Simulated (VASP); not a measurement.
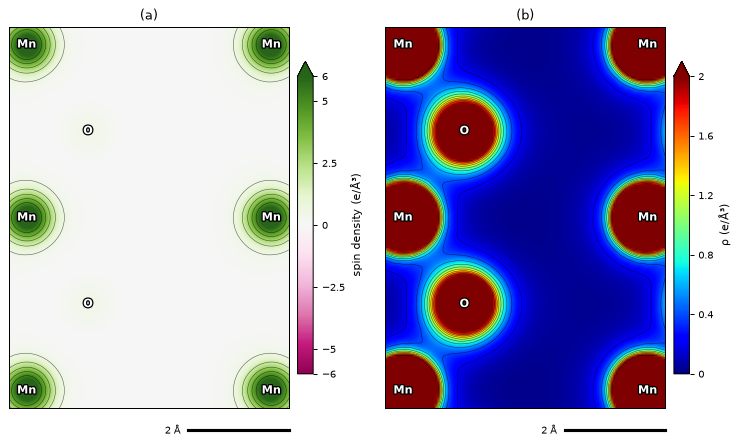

MnO. (a) magnetisation density (up minus down); (b) valence electron density on the (110) plane of the conventional cell.

Space group F-43m; a generated structure, not necessarily the stable one; built by placing these elements on a known structure type; computed pressure about −13 GPa in this cell; spin-polarised.

Theory: VASP 6.6.1, Kohn-Sham DFT of a periodic cell, LDA, VASP PAW LDA potentials, recommended.

The density is the valence pseudo-density of a PAW calculation; it isn't the true density close to the nuclei.

> Read the bonding off the picture.

The plane passes through Mn and O nuclei.
Mn–O (2.11 Å): ρ is about 0.47 e/Å³ halfway.
Between the atoms the lowest density in this plane is 0.02 e/Å³.
The spin density sits on Mn: +4.4 μB (×4) in one cell of 8 atoms, with smaller moments on O (up to +0.20 μB): parallel moments, as they must be, since the calculation's own cell holds one magnetic site. The cell of the calculation (2 atoms) carries 5.0 μB of net spin moment.

Time and hardware: the VASP run behind this (2 atoms in its input) took 19 s of wall time on one MPI rank of Intel Xeon 6975P-C (Granite Rapids). Launch command: `mpirun -np 1 vasp_std > vasp.out`. The host was shared with other jobs.
